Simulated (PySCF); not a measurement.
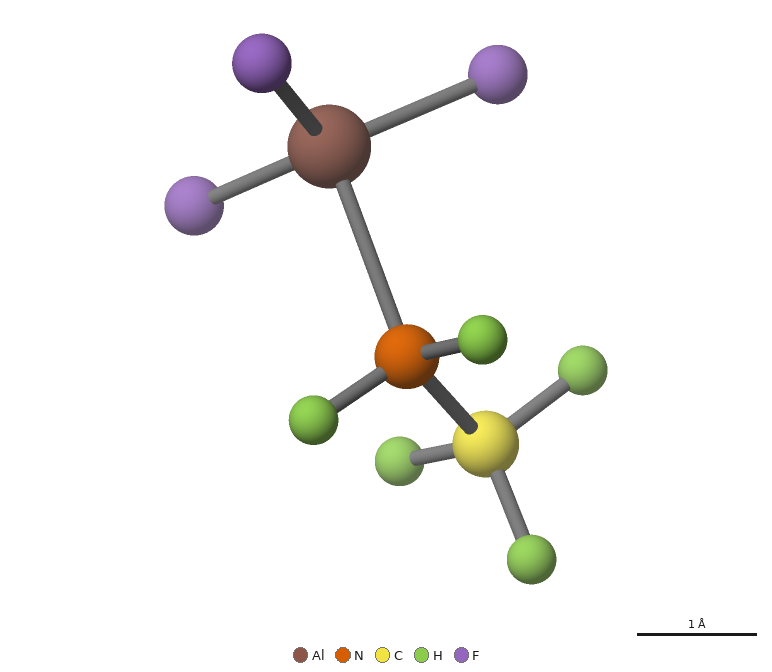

Every bond is drawn as one stick, whatever its order.

The geometry was computed by an optimisation with PBE0-D3(BJ)/def2-SVP. No frequency run is at hand to confirm it as a minimum.

### Give the formula.

CH₅AlF₃N, 11 atoms: 1 carbon, 5 hydrogen, 1 aluminium, 3 fluorine and 1 nitrogen.

### How many bonds of each kind are drawn?

3 Al–F, 3 C–H, 2 N–H, 1 Al–N, 1 C–N. Sticks follow a distance rule.

Timing: the PBE0-D3(BJ)/def2-SVP geometry optimisation behind this took 29 s of wall time on one thread of Intel Xeon 6975P-C. Shared host.
